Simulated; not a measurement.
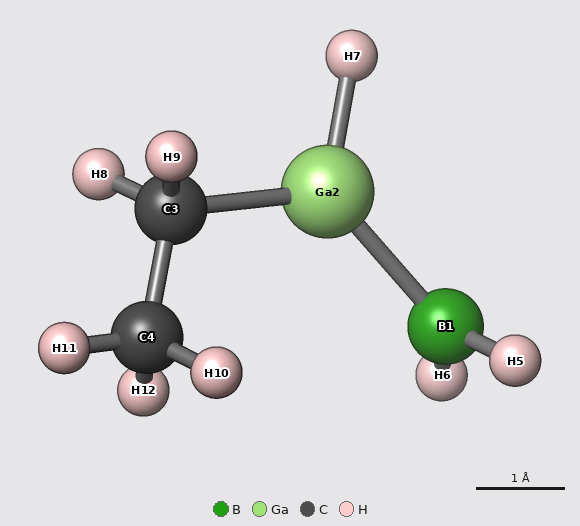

This is the input geometry for a relaxation of C$_{2}$H$_{8}$BGa. A ball-and-stick model, seen from a free direction.

The start comes from GFN2-xTB.

Method: RKS PBE0-D4/def2-TZVP.

Input
```yaml
crystal:
  periodic: [false, false, false]
  atoms:
    - {symbol: B, position_ang: [-0.399450, 2.271280, -0.880290]}
    - {symbol: Ga, position_ang: [1.028760, 0.873830, -0.206820]}
    - {symbol: C, position_ang: [0.669170, -1.047490, 0.447100]}
    - {symbol: C, position_ang: [-0.833830, -1.361310, 0.416760]}
    - {symbol: H, position_ang: [-0.788510, 2.267400, -1.986690]}
    - {symbol: H, position_ang: [-0.894820, 3.048920, -0.155990]}
    - {symbol: H, position_ang: [2.614750, 1.216840, -0.145990]}
    - {symbol: H, position_ang: [1.052130, -1.188060, 1.467350]}
    - {symbol: H, position_ang: [1.206870, -1.776020, -0.175330]}
    - {symbol: H, position_ang: [-1.227310, -1.263890, -0.598000]}
    - {symbol: H, position_ang: [-1.042200, -2.374760, 0.762790]}
    - {symbol: H, position_ang: [-1.385550, -0.666740, 1.055110]}
basis:
  gaussian: {orbitals: def2-TZVP}
hamiltonian: {xc: pbe0, dispersion: d4}
relax: {f_tol: 0.005, max_steps: 150}
```

Run as
```bash
dft run in.yaml --threads 2 --pin off --events-out ev --progress --plain --max-ram 4352MiB
```

Predict the outcome.

The largest move after the best rigid fit is that of H8, 0.11 Å. By element the largest moves are H 0.11 Å, C 0.08 Å, B 0.07 Å, Ga 0.04 Å. Near-neighbour distances that change, for instance: Ga2–C3 2.061 → 1.984 Å, Ga2–H7 1.624 → 1.583 Å, B1–Ga2 2.109 → 2.071 Å, B1–H5 1.173 → 1.199 Å. Bond angles that change, for instance: Ga2–C3–C4 110.8° → 116.7°, C3–Ga2–H7 110.8° → 115.3°, Ga2–C3–H8 110.7° → 106.4°. Over 7 geometry steps the energy falls by 12.1 kJ/mol. Largest force component: 0.88 eV/Å at the start, 0.0048 eV/Å at the end.

The structure at the end:

```xyz
12

B    -0.3506    2.2212   -0.8562
Ga    1.0513    0.8429   -0.2045
C     0.6177   -0.9883    0.4249
C    -0.8538   -1.3823    0.4262
H    -0.6858    2.3026   -2.0049
H    -0.8818    2.9982   -0.1127
H     2.5894    1.2185   -0.1849
H     1.0479   -1.0808    1.4295
H     1.2058   -1.6760   -0.1948
H    -1.2878   -1.3263   -0.5758
H    -1.0049   -2.4050    0.7860
H    -1.4473   -0.7248    1.0673
```

After the run, drawn alike:

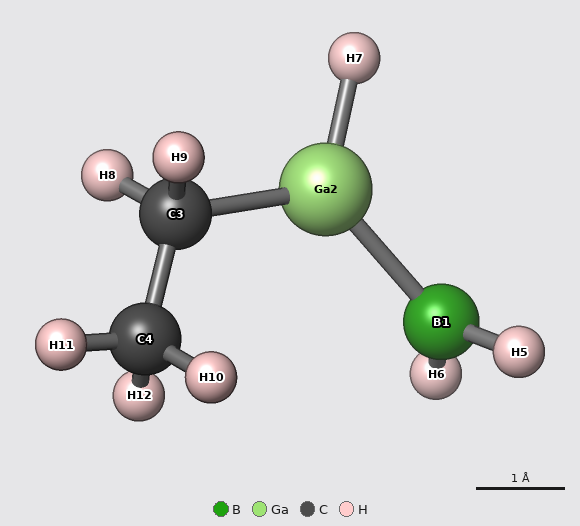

Cost: a run of the PBE0-D4/def2-TZVP relaxation behind this (12 atoms in its input) took 53 s of wall time on 2 threads of Arm Neoverse V1. The host was shared, so the time is rough. The program was a development build.
